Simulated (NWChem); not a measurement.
**Optimise calculation, with input and output: SiHBr**

- system: SiHBr, SMILES [SiH]Br
- method: VSXC/3-21G, RKS (NWChem 7.3.0)

The atoms were displaced at random from an optimised geometry.

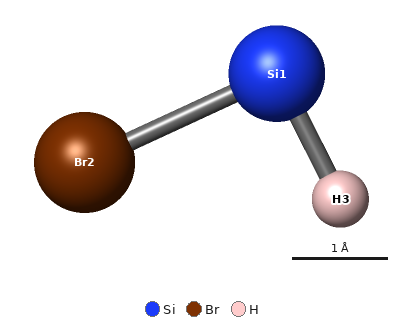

Figure 1. The structure as given in the input (ball-and-stick view, seen on its broad side; atoms are numbered from 1 in the order of the input). Bond lengths as drawn: Br–Si 2.24 Å and H–Si 1.48 Å.

## Input
```
echo
start job
title "BrHSi"
memory total 2200 mb
geometry units angstrom noautosym
  zmatrix
    Si
    Br 1 r2
    H 1 r3 2 a3
  variables
    r2 2.237784
    r3 1.480767
    a3 92.08421
  end
end
basis "ao basis" spherical bse
  * library 3-21G
end
dft
  xc vs98
  grid coarse
  direct
  maxiter 75
  mulliken
  print low
end
driver
  maxiter 30
  inhess 2
end
task dft optimize
```

Hardware: 1 thread of INTEL XEON PLATINUM @ 2.30GHz (Emerald Rapids), 24 GiB of memory available, shared host.

Launch command:
```bash
nwchem job.nw > job.out
```

## Output
```
============================== echo of input deck ==============================
echo
start job
title "BrHSi"
memory total 2200 mb
geometry units angstrom noautosym
  zmatrix
    Si
    Br 1 r2
    H 1 r3 2 a3
  variables
    r2 2.237784
    r3 1.480767
    a3 92.08421
  end
end
basis "ao basis" spherical bse
  * library 3-21G
end
dft
  xc vs98
  grid coarse
  direct
  maxiter 75
  mulliken
  print low
end
driver
  maxiter 30
  inhess 2
end
task dft optimize
================================================================================

             Northwest Computational Chemistry Package (NWChem) 7.3.0
             --------------------------------------------------------

           Job information
           ---------------

    nwchem branch   = 7.3.0
    use scalapack   = T
    input           = job.nw
    prefix          = job.
    data base       = ./job.db
    status          = startup
    nproc           =        1

           Memory information
           ------------------

    heap     =     72089598 doubles =      550.0 Mbytes
    stack    =     72089595 doubles =      550.0 Mbytes
    global   =    144179200 doubles =     1100.0 Mbytes (distinct from heap & stack)
    total    =    288358393 doubles =     2200.0 Mbytes
    verify   = yes
    hardfail = no

           Directory information
           ---------------------

  0 permanent = .
  0 scratch   = .

                                NWChem Input Module
                                -------------------

                                       BrHSi
                                       -----

 Scaling coordinates for geometry "geometry" by  1.889725989
 (inverse scale =  0.529177249)

                             Geometry "geometry" -> ""
                             -------------------------

 Output coordinates in angstroms (scale by  1.889725989 to convert to a.u.)

  No.       Tag          Charge          X              Y              Z
 ---- ---------------- ---------- -------------- -------------- --------------
    1 Si                  14.0000    -0.02959575     0.00000000    -1.56537174
    2 Br                  35.0000    -0.02959575     0.00000000     0.67241226
    3 H                    1.0000     1.45019166     0.00000000    -1.61922473

      Atomic Mass
      -----------

      Si                27.976930
      Br                79.916500
      H                  1.007825

 Effective nuclear repulsion energy (a.u.)     127.6648690358

            Nuclear Dipole moment (a.u.)
            ----------------------------
        X                 Y               Z
 ---------------- ---------------- ----------------
     0.0000000000     0.0000000000     0.0000000000

                                Z-matrix (user)
                                --------

 Units are Angstrom for bonds and degrees for angles

      Type          Name      I     J     K     L     M      Value
      ----------- --------  ----- ----- ----- ----- ----- ----------
    1 Stretch      r2          2     1                       2.23778
    2 Stretch      r3          3     1                       1.48077
    3 Bend         a3          3     1     2                92.08421

            XYZ format geometry
            -------------------
     3
 geometry
 Si                   -0.02959575     0.00000000    -1.56537174
 Br                   -0.02959575     0.00000000     0.67241226
 H                     1.45019166     0.00000000    -1.61922473

 ==============================================================================
                                internuclear distances
 ------------------------------------------------------------------------------
       center one      |      center two      | atomic units |  angstroms
 ------------------------------------------------------------------------------
    2 Br               |   1 Si               |     4.22880  |     2.23778
    3 H                |   1 Si               |     2.79824  |     1.48077
 ------------------------------------------------------------------------------
                         number of included internuclear distances:          2
 ==============================================================================

 ==============================================================================
                                 internuclear angles
 ------------------------------------------------------------------------------
        center 1       |       center 2       |       center 3       |  degrees
 ------------------------------------------------------------------------------
    2 Br               |   1 Si               |   3 H                |    92.08
 ------------------------------------------------------------------------------
                            number of included internuclear angles:          1
 ==============================================================================

 Summary of "ao basis" -> "" (spherical)
 ------------------------------------------------------------------------------
       Tag                 Description            Shells   Functions and Types
 ---------------- ------------------------------  ------  ---------------------
 *                           3-21G                    on all atoms

                           NWChem Geometry Optimization
                           ----------------------------

                                       BrHSi

  no constraints, skipping    0.0000000000000000
 maximum gradient threshold         (gmax) =   0.000450
 rms gradient threshold             (grms) =   0.000300
 maximum cartesian step threshold   (xmax) =   0.001800
 rms cartesian step threshold       (xrms) =   0.001200
 fixed trust radius                (trust) =   0.300000
 maximum step size to saddle      (sadstp) =   0.100000
 energy precision                  (eprec) =   5.0D-06
 maximum number of steps          (nptopt) =   30
 initial hessian option           (inhess) =    2
 line search option               (linopt) =    1
 hessian update option            (modupd) =    1
 saddle point option              (modsad) =    0
 initial eigen-mode to follow     (moddir) =    0
 initial variable to follow       (vardir) =    0
 follow first negative mode     (firstneg) =    T
 apply conjugacy                    (opcg) =    F
 source of zmatrix                         =   user

          -------------------
          Energy Minimization
          -------------------

 Names of Z-matrix variables
    1 r2           2 r3           3 a3

 Variables with the same non-blank name are constrained to be equal

  error in reading <./job.hess> as hessian file
 ------------------------------------------------------------------------
 driver_hess_cart: fatal error                 911
 ------------------------------------------------------------------------
 ------------------------------------------------------------------------
  current input line :
    31: task dft optimize
 ------------------------------------------------------------------------
 ------------------------------------------------------------------------
 There is an error related to the specified geometry
 ------------------------------------------------------------------------

0:driver_hess_cart: fatal error:Received an Error in Communication
  Errorcode: 911
```

## Outcome

```tsv
quantity	value
outcome	refused by the program
```

Settings chosen away from the usual ones: max_iter set to 75 (from 150); inhess set to 2. The program refused the input: “driver_hess_cart: fatal error”

Run time: the NWChem run behind this (3 atoms in its input) lasted 0.52 s of wall time on one thread of Intel Xeon Platinum 8581C (Emerald Rapids). The machine was shared with other jobs.
